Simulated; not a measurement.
# SnS (puckered monolayer (GeS type)): a many-body input that goes wrong, and its mend

Aim: the G0W0 gap of SnS (puckered monolayer (GeS type)). The first input has a fault.

Calculated with an electronic-structure code; G0W0 on PBE, plane waves, PAW; PAW set soft_1.

### Step 1. The structure

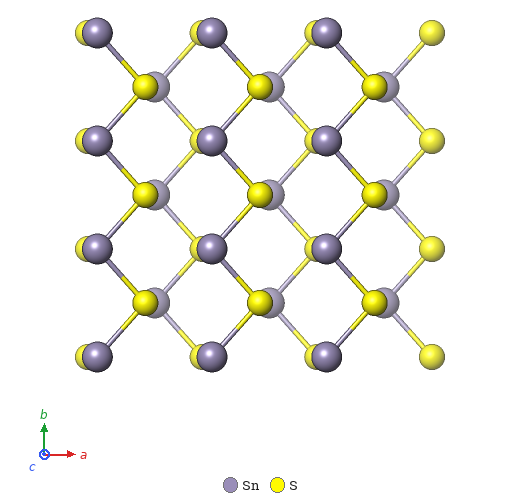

The starting structure, seen from above (tin purple, sulfur yellow). 3×3×1 cells are drawn. Some periodic images of atoms are drawn too.

The cell holds 4 atoms: 2 Sn and 2 S. Cell: a = 4.320 Å, b = 4.069 Å, c = 28.900 Å, α = 90.0°, β = 90.0°, γ = 90.0°. Vacuum lies along c.

The structure was relaxed with PBE. The runs that relaxed it are not among those shown. The Coulomb interaction is cut off across the vacuum.

### Step 2. First try

The input, input.yaml:

```yaml
crystal:
  lattice:
    - [4.3204508104, 0.0, 0.0]
    - [0.0, 4.0691825587, 0.0]
    - [0.0, 0.0, 28.9]
  atoms:
    - { symbol: Sn, position: [0.0908277347, 0.0, 0.5493974955] }
    - { symbol: S, position: [0.5091722653, 0.5, 0.5394904104] }
    - { symbol: Sn, position: [0.5908277347, 0.5, 0.4506025045] }
    - { symbol: S, position: [0.0091722653, 0.0, 0.4605095896] }
  periodic: [true, true, false]
kpoints:
  mp_grid: { grid: [4, 4, 1] }
hamiltonian:
  xc: pbe
  pseudopotentials: { kind: paw, paw: { folder: soft_1 } }
scf:
  occupations: { method: fermi_dirac, width: 2.0 }
gw:
  n_empty_bands: 536
  ecut_chi: 60
  qp_bands: [v2, c2]
  qp_kpoints: band_edges
  screening: { model: contour_deformation }
```

The run is started by

```
dft run input.yaml --threads 3 --pin off --max-ram 92160MiB --backend cuda --events-out ev --progress --plain --runs-dir out --devices 1 --max-vram 13GiB
```

Numbers of over 12 decimals in the logs are rounded to 6 here.

Log:

```text
band count auto-derived: 200 (N_el = 40.0; filled up to band 20; 24 by the electrons, moments and atoms)
GPUs: using 1 of 1 available (devices: 1).
Engine: dft, x86_64-unknown-linux-gnu
Pseudopotentials: kind: paw
Pseudopotential: Sn, paw, valence charge 14, recommended cutoff 420 eV (normal), soft_1/Sn.paw
Pseudopotential: S, paw, valence charge 6, recommended cutoff 420 eV (normal), soft_1/S.paw
Functional definition: PBE
  parameter kappa = 0.804
  parameter beta = 0.066725
  exchange = pbe_x(kappa = kappa, mu = beta*pi^2/3)
  correlation = pbe_c(beta = beta)
device memory: the entry about to start is reckoned to put 6.3 GiB on a device that reports 38.9 GiB free (of which the cap on the GPU budget leaves the run 13.0 GiB)
GPU FFT provider: cuFFT
GPU libraries: cuBLAS 13.8.2, cuFFT 12.4.0, cuSOLVER 12.3.4
Crystal: 4 atoms, lattice volume = 508.082 Å³
Basis set: ecut = 420 eV, 9895 PW (Γ)
Bands: 200, of which v1, the nominal top of the filled ones, is band 20 counted from 1 (19 counted from 0)
Symmetry: 4 space group operations
Space group: Pmn21 (ITA 31), of the structure as read, at distance tolerance 8.0e-5 Å
k-points: 9 of 16 (time reversal used)
Non-local potential: Sn, projectors of the file, l = 0: 2, l = 1: 2, l = 2: 2, l = 3: 1
Non-local potential: S, projectors of the file, l = 0: 2, l = 1: 2, l = 2: 1
PAW form: soft (Blöchl's): semilocal exchange-correlation on the pseudo side does not see the compensation charge
PAW one-centre angular grid: Sn, 590 points (default); XC on 64 Gauss nodes
PAW one-centre angular grid: S, 110 points (default); XC on 64 Gauss nodes
Initial density: superposition of atomic densities (neutral atoms: chi_scale 0, normalization atom)
Initial wavefunctions: pseudopotential atomic-orbital guess
GPU buffer pool allocated for 180000 grid points (all kernels)
GPU transforms: local potential and band sums: pruned to the plane-wave sphere, on 30×27×200
Functional: x = pbe(κ = 0.804, μ = 0.219515), c = pbe(β = 0.066725)
SCF iter   1: F=—  HF=-13867.412105 eV  |F-HF|=—  |Δ(HF+E_count)|=         —  Δρ=6.73e-3  dr2=1.88e0  ethr=3.10e-3  ⟨swp⟩=14.7  Hψ=15577  notcnv=0
preconditioner: auto → LDOS  [metal: Δε(μ)=2.268 eV  Ē_g=34.298 eV  σ=2.000 eV  W_gap=0.27  n_scr=52 (ndim 8)  ℏωp=10.4 eV  f_vac=0.739  D(μ)=2.18/eV (n_scr^D=8)  β→1.0]
SCF iter   2: F=—  HF=-13867.129308 eV  |F-HF|=—  |Δ(HF+E_count)|=   2.83e-1  Δρ=1.86e-3  dr2=3.61e-1  ethr=3.10e-3  ⟨swp⟩=1.0  Hψ=2070  notcnv=0
SCF iter   3: F=—  HF=-13867.046006 eV  |F-HF|=—  |Δ(HF+E_count)|=   8.33e-2  Δρ=1.52e-3  dr2=2.23e-2  ethr=9.03e-4  ⟨swp⟩=1.0  Hψ=1800  notcnv=0
SCF iter   4: F=—  HF=-13867.041773 eV  |F-HF|=—  |Δ(HF+E_count)|=   4.23e-3  Δρ=5.54e-4  dr2=2.43e-3  ethr=5.59e-5  ⟨swp⟩=2.6  Hψ=3192  notcnv=0
SCF iter   5: F=—  HF=-13867.042081 eV  |F-HF|=—  |Δ(HF+E_count)|=   3.08e-4  Δρ=7.99e-5  dr2=1.15e-4  ethr=6.08e-6  ⟨swp⟩=3.6  Hψ=3083  notcnv=0
SCF iter   6: F=—  HF=-13867.042141 eV  |F-HF|=—  |Δ(HF+E_count)|=   6.04e-5  Δρ=5.42e-5  dr2=2.44e-5  ethr=2.89e-7  ⟨swp⟩=3.7  Hψ=3499  notcnv=0
SCF iter   7: F=—  HF=-13867.042137 eV  |F-HF|=—  |Δ(HF+E_count)|=   4.48e-6  Δρ=7.97e-6  dr2=1.11e-6  ethr=6.10e-8  ⟨swp⟩=3.3  Hψ=3408  notcnv=0
SCF iter   8: F=-13867.042137 eV  HF=-13867.042137 eV  |F-HF|=1.91e-8  |Δ(HF+E_count)|=   2.87e-7  Δρ=2.14e-6  dr2=4.80e-8  ethr=2.50e-10  ⟨swp⟩=26.8  Hψ=19659  notcnv=0
Error: refused after 8 iterations: slab_electrons_in_vacuum = 1.31e-3 (threshold 1.00e-6); electrons that its smearing lays highest leave the slab for the vacuum on both its sides, from a quarter of the vector that does not repeat out to the cut: the least energy of a wave there at their k-point stands 18.8 eV under their level, and 1.31e-3 e/Å² of theirs stand a quarter out or further, so that the energy and levels can hang on that vector's length. Under a cutoff below the recommended one the basis itself can leave a density there or draw electrons out: first raise basis.ecutwfc. Narrow scf.occupations.width, or fill by another scf.occupations.method. [rest of the remark cut]
```

Wall time 6.3 s (1 × NVIDIA H100 80GB HBM3 (shared by 6 runs) with 3 threads of AMD EPYC 7R13 (Zen 3), shared host); peak memory 1 GiB.

Reading the cycles: dr2 is the Hartree energy of the density residual (eV), the measure of convergence; HF is the Harris–Foulkes estimate of the energy, which meets the free energy F at convergence.

**What went wrong?**

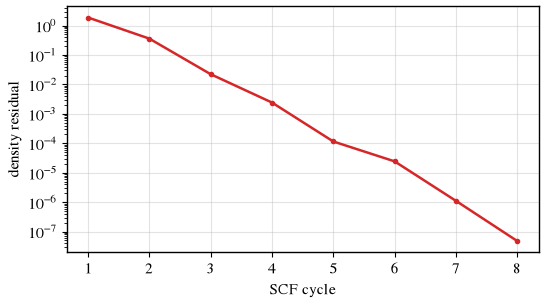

Residual by cycle in this run.

The run ended with an error.

After 8 cycles the residual stands at 4.8e-8.

The program's message: “Error: refused after 8 iterations: slab_electrons_in_vacuum = 1.31e-3 (threshold 1.00e-6); electrons that its smearing lays highest leave the slab for the vacuum on both its sides, from a quarter of t …”

The fault: smeared occupations of electronvolts. A wide smearing fills conduction states and empties valence ones, so the start is no longer the insulator.

### Step 3. A better input

Now the one-shot GW correction: screening in the RPA, then the self-energy of the levels asked for. This step takes PAW set soft_1 files.

input.yaml: that of step 2 with these lines changed.

```diff
@@ -17,6 +17,6 @@
 scf:
-  occupations: { method: fermi_dirac, width: 2.0 }
+  occupations: { method: fixed }
 gw:
-  n_empty_bands: 536
-  ecut_chi: 60
+  n_empty_bands: 618
+  ecut_chi: 66.0
   qp_bands: [v2, c2]
```

Log:

```text
GPUs: using 1 of 1 available (devices: 1).
[...]
GPU FFT provider: cuFFT
GPU libraries: cuBLAS 13.8.2, cuFFT 12.4.0, cuSOLVER 12.3.4
Crystal: 4 atoms, lattice volume = 508.082 Å³
Basis set: ecut = 420 eV, 9895 PW (Γ)
Bands: 24, of which v1, the nominal top of the filled ones, is band 20 counted from 1 (19 counted from 0)
[... 1 set-up line as in the run before ...]
[...]
k-points: 9 of 16 (time reversal used)
[...]
GPU buffer pool allocated for 180000 grid points (all kernels)
[...]
SCF iter   1: F=—  HF=-13855.250853 eV  |F-HF|=—  |Δ(HF+E_count)|=         —  Δρ=1.65e-2  dr2=3.18e0  ethr=3.10e-3  ⟨swp⟩=8.0  Hψ=1148  notcnv=0  defer=17
[...]
SCF iter   8: F=-13854.382498 eV  HF=-13854.382498 eV  |F-HF|=5.84e-8  |Δ(HF+E_count)|=   8.44e-7  Δρ=4.16e-6  dr2=5.62e-8  ethr=2.50e-10  ⟨swp⟩=14.7  Hψ=1242  notcnv=0
SCF 1 converged in 8 iterations: F = -13854.382498 eV  dr2 = 5.62e-8
[...]
1    19     -5.4283   -16.2696     1.3771   -14.4093  0.7251    -5.9183    -5.9114  root
     1    20     -5.1314   -16.2794     1.4781   -14.2679  0.7234    -5.6738    -5.6648  root
     1    21     -2.4307    -5.7429    -3.0734    -9.2435  0.7647    -1.9980    -2.0034  root
     1    22     -2.2777    -7.8459    -3.3137   -11.6727  0.7510    -1.7570    -1.7646  root
[...]
4    19     -5.7582   -15.7712     1.4710   -13.7586  0.7203    -6.3102    -6.2998  root
     4    20     -4.9712   -16.1584     1.2808   -14.3690  0.7279    -5.4873    -5.4797  root
     4    21     -2.5379    -7.1308    -3.2076   -10.8216  0.7583    -2.0481    -2.0547  root
     4    22     -1.7181    -8.7566    -3.3491   -12.6974  0.7414    -1.1144    -1.1265  root
     6    19     -4.9486   -15.1465     0.8271   -13.8551  0.7353    -5.4187    -5.4130  root *
     6    20     -4.9486   -15.1465     0.8271   -13.8551  0.7353    -5.4187    -5.4130  root *
     6    21     -2.6972    -8.9101    -2.9574   -12.3600  0.7514    -2.1983    -2.2047  root *
     6    22     -2.6972    -8.9101    -2.9574   -12.3600  0.7514    -2.1983    -2.2047  root *
[key lines of the parts left out:]
SCF converged after 8 iterations
Free energy (F): -13854.382498 eV
Fermi energy:    -4.805911 eV
```

Wall time 23 s (1 × NVIDIA H100 80GB HBM3 (shared by 6 runs) with 3 threads); peak memory 2.6 GiB.

This step gave:

| Property | Result |
| --- | --- |
| bands summed | 638 |
| plane waves in the screening matrix | 591 |
| q-points in the mesh | 16 |
| G0W0 gap on the mesh | 2.733 eV |
| k of the valence top | 0, 0, 0 |
| k of the conduction bottom | 0, 0, 0 |
| starting gap on the mesh | 1.883 eV |
| Z at the valence top | 0.7229 |
| Z at the conduction bottom | 0.7713 |
| least direct G0W0 gap on the computed points | 2.733 eV |

The gap on the mesh goes from 1.88 eV to 2.73 eV, a correction of +0.85 eV. Between the two edge states, bare exchange in place of the xc potential would open the gap by 5.32 eV, and correlation takes back 4.47 eV.

### Step 4. What came out

| Item | Value |
| --- | --- |
| first try | crashed after 6.3 s |
| better run | G0W0 gap on the mesh 2.73 eV (4×4×1 mesh, 618 empty bands, screening to 66 eV, PAW set soft_1 files) |

In words: The second run differs in: empty bands, screening cutoff (eV) and smearing (eV). Bands and cutoff are finite, so the gap is not at the basis limit. The miss can reach some tenths of an eV and take either sign; the mesh is an error of its own. The mesh in the plane is coarse for a sheet; gap and any exciton binding can still move on denser ones. The many-body steps are scalar-relativistic: spin-orbit coupling is not in them.

[Paths, hosts, dates, memory and timing lines, banners, echoed tables and standing remarks are left out of the program output.]

[Logs are printed without paths, hosts, clocks, repeated set-up lines and the standing remarks that a program may print on its own settings, such as how far it seeks lower states.]

[Runs of the session that timed out or met a known fault of the program may be left out.]

[Cells called generated may have been cut or substituted from an entry of the Crystallography Open Database or the Materials Project.]

[Hosts, paths, dates, database ids (printed as entryN), source tags and the programs' standing remarks are cut or masked in the printed files.]
